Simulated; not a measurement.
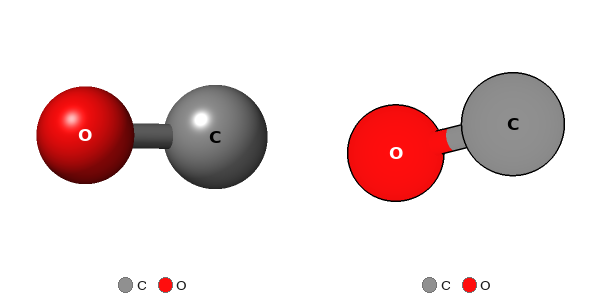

Simulated data, not a measurement (program: the program).

The same structure drawn twice, from different directions.

Description:

Formula CO. The point group is C∞v.

The PBE0-D4/def2-TZVP relaxation behind this (2 atoms in its input) took 1.3 s of wall time on 2 threads of Intel Xeon Platinum 8259CL. The host was shared, and the program was a development build.
